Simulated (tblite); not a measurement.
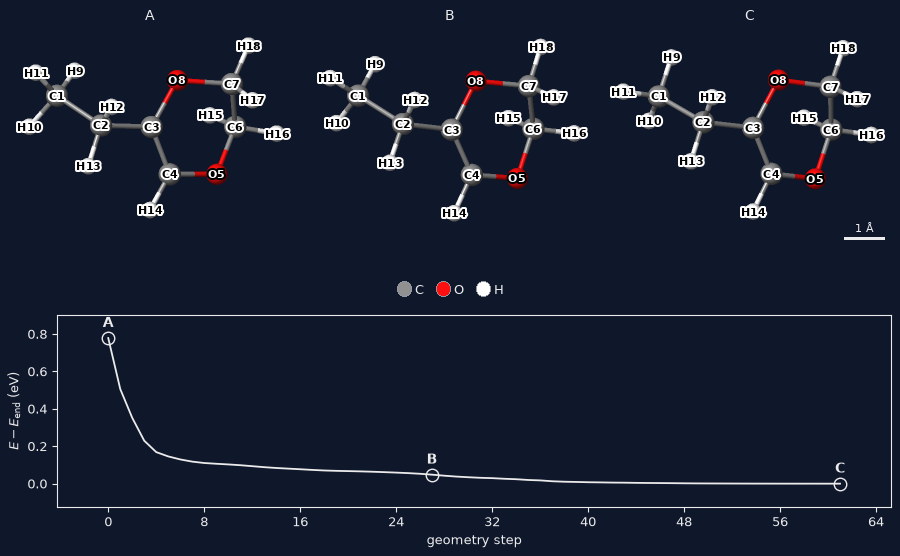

Frames of a relaxation of C₆H₁₀O₂, marked on the history of the run. Style: ball-and-stick. Shown at a tilt.

These are results of GFN2-xTB geometry optimisation, gas phase in tblite 0.8.0, not measurements. 

> What happens along the run?

The atom that moves furthest after the best rigid fit is H10 (0.71 Å). By element the largest moves are H 0.71 Å, O 0.22 Å, C 0.15 Å. Near-neighbour distances that change, for instance: C2–H12 1.143 → 1.092 Å, C1–C2 1.483 → 1.529 Å, C1–H10 1.128 → 1.088 Å, C6–H15 1.126 → 1.099 Å. Bond angles that change, for instance: O5–C4–H14 122.5° → 112.4°, C4–O5–C6 120.7° → 112.0°, C3–C4–O5 115.9° → 124.5°. Groups turn about C1–C2 by about 40°. Over 61 geometry steps the energy falls by 0.778 eV. From step 0 to 27: H10 moves most (0.31 Å), energy −0.730 eV. From step 27 to 61: H atoms move most (0.40 Å), energy −0.048 eV.

```json
{"step": "0", "E − E(0), eV": "0.0000"}
{"step": "1", "E − E(0), eV": "-0.2726"}
{"step": "2", "E − E(0), eV": "-0.4267"}
{"step": "3", "E − E(0), eV": "-0.5490"}
{"step": "4", "E − E(0), eV": "-0.6098"}
{"step": "5", "E − E(0), eV": "-0.6328"}
{"step": "6", "E − E(0), eV": "-0.6488"}
{"step": "7", "E − E(0), eV": "-0.6606"}
{"step": "8", "E − E(0), eV": "-0.6680"}
{"step": "9", "E − E(0), eV": "-0.6721"}
{"step": "10", "E − E(0), eV": "-0.6756"}
{"step": "13", "E − E(0), eV": "-0.6903"}
{"step": "15", "E − E(0), eV": "-0.6980"}
{"step": "18", "E − E(0), eV": "-0.7079"}
{"step": "21", "E − E(0), eV": "-0.7127"}
{"step": "23", "E − E(0), eV": "-0.7168"}
{"step": "26", "E − E(0), eV": "-0.7256"}
{"step": "29", "E − E(0), eV": "-0.7405"}
{"step": "31", "E − E(0), eV": "-0.7470"}
{"step": "34", "E − E(0), eV": "-0.7547"}
{"step": "37", "E − E(0), eV": "-0.7655"}
{"step": "40", "E − E(0), eV": "-0.7708"}
{"step": "42", "E − E(0), eV": "-0.7727"}
{"step": "45", "E − E(0), eV": "-0.7747"}
{"step": "48", "E − E(0), eV": "-0.7765"}
{"step": "50", "E − E(0), eV": "-0.7773"}
{"step": "53", "E − E(0), eV": "-0.7780"}
{"step": "56", "E − E(0), eV": "-0.7783"}
{"step": "58", "E − E(0), eV": "-0.7784"}
{"step": "61", "E − E(0), eV": "-0.7785"}
```
